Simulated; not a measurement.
**Sb2Br3: one candidate structure**

Where does Sb2Br3 go from the start given, Mg3P2 type (Pn-3m, No. 224)?

Computed with an electronic-structure code (DFT PBE, scalar-relativistic, plane waves, PAW, unless a step's input says otherwise).

1 further run of the same task is left out (it didn't finish).

### 1 Starting point

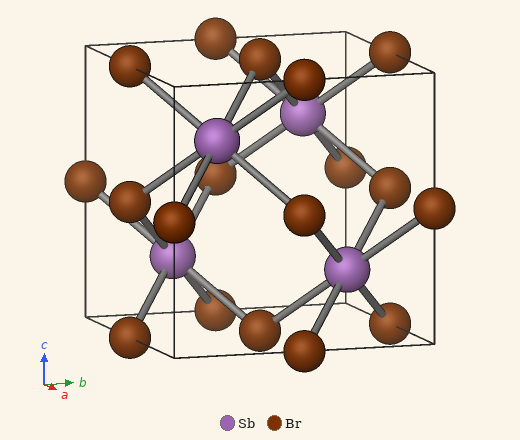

Start, viewed slightly off an axis; antimony purple, bromine brown. Atoms on the faces are drawn again on the opposite ones.

As a file:

```
CELL_PARAMETERS angstrom
6.92431 0.00000 0.00000
0.00000 6.92431 0.00000
0.00000 0.00000 6.92431
ATOMIC_POSITIONS crystal
Sb 0.25000 0.25000 0.25000
Sb 0.25000 0.75000 0.75000
Sb 0.75000 0.75000 0.25000
Sb 0.75000 0.25000 0.75000
Br 0.00000 0.50000 0.50000
Br 0.00000 0.50000 0.00000
Br 0.50000 0.00000 0.50000
Br 0.00000 0.00000 0.50000
Br 0.50000 0.00000 0.00000
Br 0.50000 0.50000 0.00000
```

This is candidate A: Mg3P2 type (Pn-3m, No. 224).

### 2 Probe: one point at the start (candidate A)

input.yaml

```yaml
crystal:
  lattice:
    - [6.9243089348, 0.0, 0.0]
    - [0.0, 6.9243089348, 0.0]
    - [0.0, 0.0, 6.9243089348]
  atoms:
    - { symbol: Sb, position: [0.25, 0.25, 0.25] }
    - { symbol: Sb, position: [0.25, 0.75, 0.75] }
    - { symbol: Sb, position: [0.75, 0.75, 0.25] }
    - { symbol: Sb, position: [0.75, 0.25, 0.75] }
    - { symbol: Br, position: [0.0, 0.5, 0.5] }
    - { symbol: Br, position: [0.0, 0.5, 0.0] }
    - { symbol: Br, position: [0.5, 0.0, 0.5] }
    - { symbol: Br, position: [0.0, 0.0, 0.5] }
    - { symbol: Br, position: [0.5, 0.0, 0.0] }
    - { symbol: Br, position: [0.5, 0.5, 0.0] }
basis:
  ecutwfc: 420
kpoints:
  mp_grid: { grid: [4, 4, 4] }
hamiltonian:
  xc: pbe
scf:
  occupations: { method: gaussian, width: 0.1 }
  lower_state_search: "off"
output:
  forces: true
  stress: true
  eigenvalues: true
```

Run with:

```
$ dft run input.yaml --threads 1 --pin off --max-ram 2560MiB --backend cpu --events-out ev --progress --plain --runs-dir out
```

Log, cut to the lines that bear on the results:

```text
[...]
SCF converged after 6 iterations
Free energy (F): -42636.193708 eV
[...]
E sigma→0 (E₀):  -42636.176522 eV
Entropy (-TS):   -0.034373 eV (-3.437 meV/atom)
Fermi energy:    6.155923 eV
[...]
--- Forces (eV/Å), atoms counted from 1 ---
  atom   1  Sb     0.00000000    -0.00000000    -0.00000000
  atom   2  Sb     0.00000000    -0.00000000    -0.00000000
  atom   3  Sb     0.00000000    -0.00000000     0.00000000
  atom   4  Sb     0.00000000    -0.00000000    -0.00000000
  atom   5  Br    -0.00000000    -0.00000000    -0.00000000
  atom   6  Br     0.00000000    -0.00000000    -0.00000000
  atom   7  Br     0.00000000    -0.00000000     0.00000000
  atom   8  Br    -0.00000000    -0.00000000    -0.00000000
[...]
--- Stress (GPa, compression-positive) ---
        2.778976       0.000000       0.000000
        0.000000       2.778976       0.000000
        0.000000       0.000000       2.778976
  P = ⅓ Tr σ = 2.7790 GPa (27.790 kbar)
--- Band table (eV; the first three rows and the last of 10) ---
[...]
```

Wall time 6.8 s (1 thread of Intel Xeon 6975P-C (Granite Rapids), shared host); peak memory 0.61 GiB.

From the probe: pressure 2.8 GPa, largest force 0.00 eV/Å, gap on this mesh none (metal). The gap decides the next run's mesh: 6×6×6 points.

(Continued in part 2 of 3.)
